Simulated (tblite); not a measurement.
**Geometry relaxation of CH2F3NOSi**

CH2F3NOSi, multiplicity 3, computed with GFN2-xTB geometry optimisation, gas phase (tblite 0.8.0).

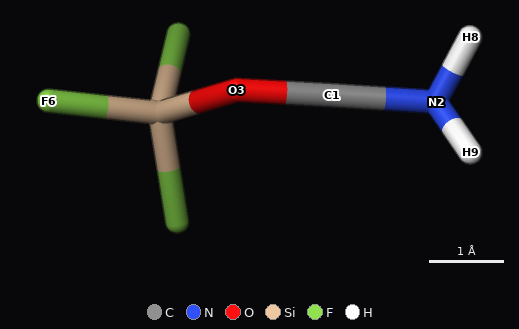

*The starting structure (stick view, seen at a tilt; atoms are numbered from 1 in the order of the input).*

Input
```
{"job": {"kind": "relax", "xc": "GFN2-xTB", "basis": "xTB"}, "charge": 0, "multiplicity": 3}
C      0.866063     0.153604     0.078418
N      2.093208     0.220552    -0.650439
O     -0.245943     0.075036     0.799743
Si    -1.664497    -0.204246    -0.024672
F     -1.911350     0.997571    -1.061626
F     -2.884019    -0.237310     1.026862
F     -1.574878    -1.585458    -0.819079
H      2.559351     1.114029    -0.511441
H      2.782929    -0.475460    -0.356074
```

The first line tells a small driver script what to run in tblite; the rest is the geometry in Å.

Run on 1 CPU thread, shared host.

Command:
```bash
OMP_NUM_THREADS=1 python <driver script> task.json out
```

Log
```
step      E/eV     max force
  0    -709.66628    3.224
  1    -709.80346    1.680
  2    -709.85462    0.720
  3    -709.88294    0.614
  4    -709.89327    0.736
  5    -710.06512    2.602
  6    -710.09487    3.054
  7    -710.08568    3.190
  8    -710.08169    3.191
  9    -710.08080    3.208
 10    -710.07980    3.206
 11    -710.08022    3.209
 12    -710.07986    3.209
 13    -710.08093    3.208
 14    -710.08195    3.206
 15    -710.08636    3.195
 16    -710.09589    3.175
 17    -710.12176    3.143
 18    -710.19015    3.138
 19    -710.41415    3.837
 20    -710.56526    4.271
 21    -710.72383    3.608
 22    -710.88856    4.280
 23    -711.01849    0.785
 24    -711.04730    0.609
 25    -711.07196    1.206
 26    -711.08949    0.834
 27    -711.10995    0.300
 28    -711.11431    0.229
 29    -711.11740    0.182
 30    -711.11887    0.137
 31    -711.12184    0.207
 32    -711.12454    0.225
 33    -711.12668    0.163
 34    -711.12776    0.091
 35    -711.12844    0.089
 36    -711.12901    0.119
 37    -711.12946    0.112
 38    -711.12988    0.090
 39    -711.13038    0.075
 40    -711.13097    0.091
 41    -711.13150    0.092
 42    -711.13196    0.087
 43    -711.13254    0.120
 44    -711.13355    0.166
 45    -711.13529    0.245
 46    -711.13756    0.250
 47    -711.13968    0.164
 48    -711.14091    0.085
 49    -711.14162    0.087
 50    -711.14259    0.144
 51    -711.14366    0.143
 52    -711.14427    0.084
 53    -711.14443    0.022
 54    -711.14445    0.021
 55    -711.14446    0.023
 56    -711.14448    0.020
 57    -711.14452    0.016
 58    -711.14455    0.012
 59    -711.14456    0.011
 60    -711.14457    0.010
 61    -711.14458    0.010
 62    -711.14460    0.011
 63    -711.14462    0.008
 64    -711.14463    0.003
```

Trajectory as extended XYZ (Å, eV, eV/Å), 23 of the 33 frames kept, from step=0 to step=64
```
9
Properties=species:S:1:pos:R:3:forces:R:3 step=0 energy=-709.66628
C     0.8661    0.1536    0.0784    2.8840   0.3260  -1.4060
N     2.0932    0.2206   -0.6504   -2.0080  -0.2140   1.4260
O    -0.2459    0.0750    0.7997   -1.3650  -0.3750  -0.6100
Si   -1.6645   -0.2042   -0.0247    0.1450   0.4270   0.8170
F    -1.9113    0.9976   -1.0616    0.0080  -0.7950   0.4440
F    -2.8840   -0.2373    1.0269    0.9390  -0.0050  -0.8240
F    -1.5749   -1.5855   -0.8191   -0.1880   0.5840   0.1850
H     2.5594    1.1140   -0.5114   -0.1580   0.3600  -0.0670
H     2.7829   -0.4755   -0.3561   -0.2560  -0.3080   0.0340
9
Properties=species:S:1:pos:R:3:forces:R:3 step=2 energy=-709.85462
C     0.8974    0.1594    0.0651   -0.2500   0.1540   0.3600
N     2.0675    0.2184   -0.6240    0.1850   0.0770   0.2660
O    -0.2599    0.0671    0.7756    0.3300  -0.1450  -0.6230
Si   -1.6572   -0.1959   -0.0092    0.2960   0.0030   0.0170
F    -1.9121    0.9780   -1.0511   -0.1060  -0.3220   0.0850
F    -2.8631   -0.2375    1.0089    0.2340  -0.0100  -0.1280
F    -1.5805   -1.5690   -0.8135   -0.1960   0.3760   0.1040
H     2.5538    1.1207   -0.5142   -0.2230   0.0670  -0.0950
H     2.7749   -0.4828   -0.3559   -0.2710  -0.2010   0.0130
9
Properties=species:S:1:pos:R:3:forces:R:3 step=6 energy=-710.09487
C     1.0598    0.3555    0.2545   -0.9990   1.0700   2.6800
N     2.1425    0.2291   -0.5470   -1.4010  -0.4850  -0.9540
O    -0.1763   -0.0472    0.5896    2.7340   0.0120   0.4280
Si   -1.5799   -0.1837    0.0027   -1.8940   0.3210  -1.5570
F    -2.0117    0.8618   -1.0899   -0.1380   0.8190  -0.3590
F    -2.7566   -0.2435    1.0010   -0.6830   0.0600   1.2050
F    -1.7145   -1.4734   -0.8428   -0.1110  -1.7560  -0.8440
H     2.4347    1.1901   -0.5608    1.4090  -0.3820  -0.3970
H     2.6229   -0.6305   -0.3255    1.0840   0.3410  -0.2020
9
Properties=species:S:1:pos:R:3:forces:R:3 step=8 energy=-710.08169
C     1.0460    0.3365    0.2329   -0.7560   1.3360   2.7980
N     2.1398    0.2299   -0.5471   -1.1450  -0.5250  -1.2290
O    -0.1760   -0.0366    0.6060    1.7700  -0.2050   0.2740
Si   -1.5837   -0.1835    0.0017   -1.5800   0.2520  -1.2380
F    -2.0059    0.8694   -1.0883   -0.1360   0.7460  -0.3490
F    -2.7646   -0.2431    1.0031   -0.4950   0.0600   1.0170
F    -1.7064   -1.4799   -0.8416   -0.1070  -1.5780  -0.7690
H     2.4412    1.1876   -0.5578    1.3450  -0.3370  -0.3420
H     2.6304   -0.6220   -0.3272    1.1050   0.2510  -0.1610
9
Properties=species:S:1:pos:R:3:forces:R:3 step=12 energy=-710.07986
C     1.0373    0.3252    0.2213   -0.6140   1.4360   2.8040
N     2.1360    0.2298   -0.5494   -1.0050  -0.5380  -1.3450
O    -0.1776   -0.0300    0.6161    1.2160  -0.3120   0.1760
Si   -1.5888   -0.1842    0.0003   -1.2500   0.2620  -1.0010
F    -2.0008    0.8748   -1.0859   -0.1540   0.7320  -0.3810
F    -2.7698   -0.2428    1.0034   -0.4550   0.0550   0.9590
F    -1.6997   -1.4840   -0.8398   -0.1160  -1.5360  -0.7700
H     2.4468    1.1843   -0.5555    1.2880  -0.2950  -0.3100
H     2.6374   -0.6146   -0.3288    1.0900   0.1950  -0.1320
9
Properties=species:S:1:pos:R:3:forces:R:3 step=14 energy=-710.08195
C     1.0325    0.3187    0.2155   -0.5320   1.4770   2.7950
N     2.1332    0.2295   -0.5513   -0.9230  -0.5400  -1.4010
O    -0.1785   -0.0262    0.6218    0.8970  -0.3670   0.1180
Si   -1.5922   -0.1847   -0.0006   -1.0470   0.2700  -0.8620
F    -1.9976    0.8782   -1.0846   -0.1640   0.7210  -0.3980
F    -2.7731   -0.2426    1.0035   -0.4340   0.0520   0.9260
F    -1.6955   -1.4867   -0.8387   -0.1210  -1.5080  -0.7680
H     2.4502    1.1820   -0.5541    1.2510  -0.2700  -0.2930
H     2.6418   -0.6099   -0.3297    1.0740   0.1640  -0.1170
9
Properties=species:S:1:pos:R:3:forces:R:3 step=18 energy=-710.19015
C     1.0198    0.2639    0.2215    0.2870   1.3410   2.8220
N     2.0941    0.2279   -0.5764   -0.2700  -0.4640  -1.6520
O    -0.1805    0.0047    0.6504   -1.5480  -0.6220  -0.3720
Si   -1.6245   -0.1886   -0.0137    0.5320   0.3430   0.1760
F    -1.9757    0.9083   -1.0769   -0.2640   0.6260  -0.5200
F    -2.8012   -0.2416    1.0048   -0.2290   0.0310   0.6220
F    -1.6642   -1.5111   -0.8316   -0.1670  -1.2010  -0.6910
H     2.4780    1.1579   -0.5523    0.8430  -0.0470  -0.2510
H     2.6751   -0.5631   -0.3441    0.8160  -0.0070  -0.1340
9
Properties=species:S:1:pos:R:3:forces:R:3 step=20 energy=-710.56526
C     1.1154    0.1441    0.4409    1.1220   0.2850   1.0300
N     1.9811    0.2313   -0.6269    0.6590  -0.3050   0.3300
O    -0.1518    0.0632    0.6255   -4.1700  -0.3880  -0.8380
Si   -1.6918   -0.1896   -0.0615    3.0700   0.3070   1.5100
F    -1.9635    0.9611   -1.0814   -0.4050   0.4720  -0.5460
F    -2.8414   -0.2409    1.0093    0.3010   0.0580  -0.0330
F    -1.6339   -1.5555   -0.8276   -0.3220  -0.5220  -0.4070
H     2.5070    1.1089   -0.5942   -0.2630   0.2960  -0.3480
H     2.6997   -0.4643   -0.4024    0.0080  -0.2020  -0.6990
9
Properties=species:S:1:pos:R:3:forces:R:3 step=24 energy=-711.04730
C     1.1505    0.2105    0.5527   -0.4920   0.1070   0.3430
N     1.9976    0.2321   -0.5294   -0.1000   0.0170   0.3360
O    -0.1688    0.0325    0.5541    0.0270   0.0510   0.1120
Si   -1.6096   -0.1806   -0.0577    0.0340  -0.0460  -0.3340
F    -2.0137    0.9395   -1.1057   -0.0230  -0.0210   0.0570
F    -2.7716   -0.2350    1.0096    0.3690   0.0790   0.0250
F    -1.6981   -1.5483   -0.8528   -0.0600  -0.0400  -0.0310
H     2.4657    1.1311   -0.6425    0.0090  -0.1050  -0.1630
H     2.6690   -0.5235   -0.4466    0.2350  -0.0430  -0.3440
9
Properties=species:S:1:pos:R:3:forces:R:3 step=26 energy=-711.08949
C     1.1395    0.2194    0.5916   -0.1200   0.0340  -0.1050
N     1.9935    0.2312   -0.4909   -0.0540  -0.0120   0.3200
O    -0.1797    0.0344    0.5533    0.7340   0.1440   0.3690
Si   -1.5944   -0.1826   -0.0747   -0.5440  -0.1060  -0.3960
F    -2.0223    0.9374   -1.1070   -0.0100   0.0720  -0.0700
F    -2.7376   -0.2290    1.0089    0.1990   0.0590   0.1250
F    -1.7100   -1.5505   -0.8585   -0.0100  -0.1340  -0.1150
H     2.4566    1.1258   -0.6613   -0.1140  -0.1470  -0.0160
H     2.6753   -0.5279   -0.4797   -0.0820   0.0900  -0.1130
9
Properties=species:S:1:pos:R:3:forces:R:3 step=30 energy=-711.11887
C     1.1393    0.2388    0.6236   -0.0460  -0.0560   0.0540
N     1.9963    0.2312   -0.4397   -0.0650   0.0240  -0.1190
O    -0.1732    0.0361    0.5722   -0.1120   0.0000   0.0130
Si   -1.5849   -0.1884   -0.1053    0.0320  -0.0130   0.0110
F    -2.0355    0.9382   -1.1252    0.0640  -0.0550  -0.0150
F    -2.6823   -0.2175    1.0266    0.1160   0.0220   0.0310
F    -1.7263   -1.5622   -0.8829    0.0510   0.0730  -0.0300
H     2.4282    1.1179   -0.6791    0.0010   0.0440  -0.0090
H     2.6592   -0.5356   -0.5086   -0.0420  -0.0370   0.0650
9
Properties=species:S:1:pos:R:3:forces:R:3 step=32 energy=-711.12454
C     1.1361    0.2353    0.6254   -0.2070  -0.0300   0.0830
N     1.9873    0.2332   -0.4419   -0.1020   0.0050  -0.0920
O    -0.1811    0.0376    0.5848    0.1520   0.0330  -0.0010
Si   -1.5807   -0.1911   -0.1128   -0.0280  -0.0090   0.0040
F    -2.0281    0.9348   -1.1366    0.0650  -0.0940   0.0230
F    -2.6533   -0.2107    1.0433    0.0470  -0.0030  -0.0340
F    -1.7211   -1.5616   -0.8990    0.0400   0.1210   0.0140
H     2.4194    1.1209   -0.6808    0.0060  -0.0100   0.0030
H     2.6424   -0.5401   -0.5006    0.0270  -0.0120   0.0000
9
Properties=species:S:1:pos:R:3:forces:R:3 step=34 energy=-711.12776
C     1.1290    0.2267    0.6252   -0.0160   0.0380  -0.0090
N     1.9728    0.2328   -0.4541   -0.0540  -0.0330   0.0150
O    -0.1852    0.0418    0.5931    0.0780   0.0180   0.0110
Si   -1.5793   -0.1922   -0.1132    0.0430   0.0150   0.0320
F    -2.0170    0.9302   -1.1413    0.0240  -0.0330  -0.0170
F    -2.6402   -0.2075    1.0512   -0.0350  -0.0160  -0.0110
F    -1.7115   -1.5565   -0.9068    0.0130   0.0390  -0.0110
H     2.4172    1.1211   -0.6787   -0.0500  -0.0670   0.0330
H     2.6350   -0.5380   -0.4937   -0.0020   0.0390  -0.0430
9
Properties=species:S:1:pos:R:3:forces:R:3 step=38 energy=-711.12988
C     1.1284    0.2311    0.6303    0.0390   0.0010   0.0210
N     1.9592    0.2273   -0.4575    0.0250  -0.0020  -0.0180
O    -0.1817    0.0454    0.6012   -0.0610   0.0010   0.0660
Si   -1.5724   -0.1905   -0.1094   -0.0140   0.0030   0.0060
F    -2.0082    0.9229   -1.1480    0.0190   0.0030  -0.0050
F    -2.6361   -0.2083    1.0532   -0.0180  -0.0120  -0.0300
F    -1.7051   -1.5482   -0.9138    0.0230   0.0080   0.0060
H     2.4066    1.1130   -0.6753   -0.0120   0.0470  -0.0280
H     2.6302   -0.5345   -0.4990   -0.0010  -0.0500  -0.0190
9
Properties=species:S:1:pos:R:3:forces:R:3 step=40 energy=-711.13097
C     1.1295    0.2339    0.6328   -0.0700  -0.0500   0.0310
N     1.9533    0.2232   -0.4603    0.0120   0.0340  -0.0030
O    -0.1845    0.0492    0.6168    0.0560   0.0130   0.0380
Si   -1.5692   -0.1889   -0.1069   -0.0260  -0.0030  -0.0150
F    -1.9994    0.9201   -1.1537    0.0260  -0.0050   0.0290
F    -2.6371   -0.2102    1.0525   -0.0080  -0.0080  -0.0530
F    -1.6972   -1.5437   -0.9185    0.0310   0.0220   0.0330
H     2.3980    1.1107   -0.6754    0.0040   0.0480  -0.0590
H     2.6275   -0.5360   -0.5056   -0.0250  -0.0500   0.0000
9
Properties=species:S:1:pos:R:3:forces:R:3 step=44 energy=-711.13355
C     1.1277    0.2334    0.6411    0.1250  -0.0240  -0.1070
N     1.9422    0.2213   -0.4661   -0.0270   0.0160   0.1230
O    -0.1867    0.0553    0.6508   -0.0670  -0.0100  -0.0690
Si   -1.5622   -0.1847   -0.0999    0.0930  -0.0140   0.0290
F    -1.9764    0.9196   -1.1568    0.0190   0.0310   0.0190
F    -2.6525   -0.2173    1.0367   -0.0030   0.0070  -0.0230
F    -1.6726   -1.5367   -0.9180    0.0350  -0.0060   0.0230
H     2.3860    1.1112   -0.6892   -0.0530  -0.0890  -0.0080
H     2.6154   -0.5437   -0.5168   -0.1220   0.0880   0.0120
9
Properties=species:S:1:pos:R:3:forces:R:3 step=46 energy=-711.13756
C     1.1283    0.2385    0.6611    0.2150   0.0440  -0.1200
N     1.9161    0.2223   -0.4642   -0.0150  -0.0250   0.0960
O    -0.1853    0.0600    0.6986   -0.1930  -0.0180  -0.1060
Si   -1.5423   -0.1794   -0.0908    0.0880  -0.0250   0.0400
F    -1.9348    0.9205   -1.1603    0.0260   0.0570   0.0210
F    -2.6692   -0.2267    1.0084    0.0220   0.0220   0.0010
F    -1.6272   -1.5271   -0.9184    0.0450  -0.0380   0.0120
H     2.3605    1.1036   -0.7214   -0.0960  -0.1060   0.0620
H     2.5748   -0.5532   -0.5314   -0.0910   0.0890  -0.0050
9
Properties=species:S:1:pos:R:3:forces:R:3 step=50 energy=-711.14259
C     1.1304    0.2548    0.6856   -0.1320  -0.0010   0.0560
N     1.8779    0.2184   -0.4560   -0.0020  -0.0190  -0.0590
O    -0.1896    0.0674    0.7471    0.1140   0.0360  -0.0110
Si   -1.5152   -0.1783   -0.0858   -0.0590  -0.0060  -0.0350
F    -1.8765    0.9274   -1.1622    0.0210   0.0230   0.0340
F    -2.6727   -0.2316    0.9806    0.0010   0.0090  -0.0050
F    -1.5629   -1.5221   -0.9228    0.0350  -0.0300   0.0150
H     2.3129    1.0860   -0.7527   -0.0220   0.0750   0.0140
H     2.5166   -0.5637   -0.5521    0.0440  -0.0860  -0.0110
9
Properties=species:S:1:pos:R:3:forces:R:3 step=52 energy=-711.14427
C     1.1269    0.2583    0.6912   -0.0670  -0.0300   0.0170
N     1.8628    0.2133   -0.4591   -0.0090   0.0060  -0.0150
O    -0.1928    0.0751    0.7623    0.0800   0.0220   0.0150
Si   -1.5085   -0.1795   -0.0842   -0.0290   0.0030  -0.0170
F    -1.8486    0.9374   -1.1557   -0.0060  -0.0080   0.0080
F    -2.6794   -0.2324    0.9671    0.0040  -0.0030  -0.0180
F    -1.5293   -1.5260   -0.9190    0.0050   0.0100   0.0150
H     2.2907    1.0837   -0.7591    0.0020   0.0280  -0.0070
H     2.4989   -0.5716   -0.5618    0.0200  -0.0280   0.0020
9
Properties=species:S:1:pos:R:3:forces:R:3 step=56 energy=-711.14448
C     1.1260    0.2554    0.6899    0.0140  -0.0110  -0.0090
N     1.8623    0.2128   -0.4619    0.0030  -0.0030   0.0080
O    -0.1922    0.0766    0.7632   -0.0130   0.0050  -0.0070
Si   -1.5093   -0.1786   -0.0833    0.0110   0.0030   0.0030
F    -1.8488    0.9382   -1.1545   -0.0080  -0.0010  -0.0010
F    -2.6829   -0.2333    0.9644    0.0060   0.0010  -0.0060
F    -1.5275   -1.5260   -0.9164    0.0030   0.0040   0.0060
H     2.2919    1.0846   -0.7584   -0.0120  -0.0010   0.0050
H     2.5014   -0.5714   -0.5613   -0.0050   0.0030   0.0000
9
Properties=species:S:1:pos:R:3:forces:R:3 step=58 energy=-711.14455
C     1.1267    0.2534    0.6908    0.0000  -0.0080  -0.0030
N     1.8607    0.2115   -0.4624    0.0080  -0.0010   0.0080
O    -0.1924    0.0788    0.7651   -0.0030   0.0060  -0.0110
Si   -1.5076   -0.1773   -0.0840    0.0020   0.0000   0.0060
F    -1.8500    0.9388   -1.1550    0.0000  -0.0030  -0.0010
F    -2.6828   -0.2336    0.9617   -0.0010   0.0030   0.0040
F    -1.5245   -1.5261   -0.9146    0.0060   0.0020  -0.0020
H     2.2892    1.0841   -0.7582   -0.0090   0.0030   0.0010
H     2.5015   -0.5712   -0.5617   -0.0040  -0.0020  -0.0020
9
Properties=species:S:1:pos:R:3:forces:R:3 step=62 energy=-711.14460
C     1.1270    0.2513    0.6918    0.0030  -0.0070  -0.0030
N     1.8615    0.2104   -0.4608   -0.0010   0.0040   0.0060
O    -0.1927    0.0814    0.7636    0.0010   0.0040   0.0040
Si   -1.5073   -0.1769   -0.0848   -0.0100  -0.0040  -0.0010
F    -1.8520    0.9387   -1.1557    0.0020  -0.0080   0.0000
F    -2.6815   -0.2323    0.9621   -0.0020   0.0010  -0.0010
F    -1.5215   -1.5266   -0.9145    0.0020   0.0100   0.0000
H     2.2857    1.0846   -0.7578    0.0030  -0.0040  -0.0030
H     2.5017   -0.5722   -0.5622    0.0020   0.0040  -0.0020
9
Properties=species:S:1:pos:R:3:forces:R:3 step=64 energy=-711.14463
C     1.1272    0.2491    0.6923    0.0020  -0.0010  -0.0010
N     1.8618    0.2099   -0.4601   -0.0010   0.0010   0.0000
O    -0.1931    0.0834    0.7638   -0.0010   0.0010   0.0020
Si   -1.5078   -0.1765   -0.0842   -0.0020  -0.0020   0.0000
F    -1.8528    0.9373   -1.1568    0.0010  -0.0020   0.0020
F    -2.6824   -0.2319    0.9624    0.0010   0.0010  -0.0030
F    -1.5195   -1.5255   -0.9149   -0.0010   0.0030   0.0010
H     2.2848    1.0844   -0.7580    0.0020  -0.0020   0.0000
H     2.5027   -0.5720   -0.5628    0.0000   0.0020  -0.0010
```

Results in brief

| quantity | value |
| --- | --- |
| outcome | converged |
| total energy | −711.1446 eV |
| wall time | 1 s |
| peak memory | 0.18 GiB |

Hardware used: one thread of Arm Neoverse V2. The machine was shared with other jobs.
